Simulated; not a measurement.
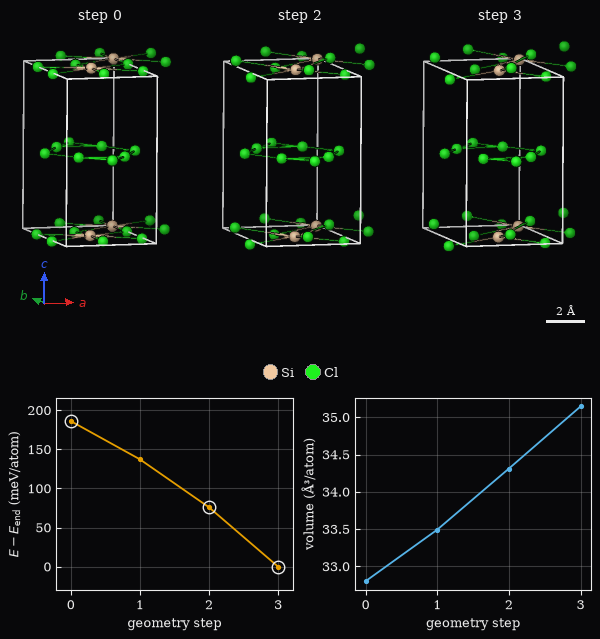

Frames of a relaxation of solid SiCl5 (a generated structure, set up in P1) (coarse preliminary run), marked on the history of the run. Style: ball-and-stick. Shown: the cell of the calculation, slightly off an axis.

Method: DFT PBE, scalar-relativistic, plane waves, PAW. Set-up: plane-wave cutoff 420 eV; k-point mesh 4 × 4 × 4; occupations gaussian; smearing width 0.2 eV; no spin polarisation; cell and atoms relaxed; force threshold 0.025 eV/Å; at most 60 steps.

Q: What happens along the run?

A: The run was cut off at its time limit before the relaxation converged, so the last structure is only a point on the way. A Cl atom moves most relative to the cell: 0.56 Å along [−1 1 3]. By element the largest moves are Cl 0.56 Å, Si 0.37 Å. The drawn cell changes as follows: a 5.014 → 5.356 Å (+6.8 %), b 8.706 → 8.780 Å (+0.8 %), c 9.021 → 8.971 Å (−0.6 %), α 91.4° → 91.2°, γ 89.1° → 88.9°; the volume changes by +7.1 %. Near-neighbour distances that change, for instance: Cl–Si 2.874 → 3.620 Å, Cl–Si 2.945 → 3.654 Å, Cl–Cl 2.811 → 3.451 Å, Cl–Si 3.009 → 3.590 Å. The space group stays P1 (No. 1). The energy falls by 186 meV per atom in 3 geometry steps. Largest force component: 1.1 eV/Å at the start, 2.4 eV/Å at the end. The pressure goes from 1.09 to −0.89 GPa. The run took 9.1 min on 1 thread of Intel(R) Xeon(R) Processor @ 2.50GHz (Skylake/Cascade Lake), with other jobs on the host, peak memory 0.83 GiB. From step 0 to 2: a Cl atom moves most (0.37 Å), volume +4.6 %, energy −110 meV per atom. From step 2 to 3: a Cl atom moves most (0.20 Å), volume +2.4 %, energy −76.0 meV per atom.

| step | E − E(0), meV/atom | largest force component, eV/Å | pressure, GPa | volume, Å³/atom |
| --- | --- | --- | --- | --- |
| 0 | 0.00 | 1.0659 | 1.09 | 32.802 |
| 1 | -48.90 | 1.1625 | 0.01 | 33.492 |
| 2 | -110.28 | 1.7811 | -0.74 | 34.311 |
| 3 | -186.23 | 2.3600 | -0.89 | 35.144 |

Limits of the set-up: layers or molecules are held without a dispersion correction, so their spacing is unreliable.
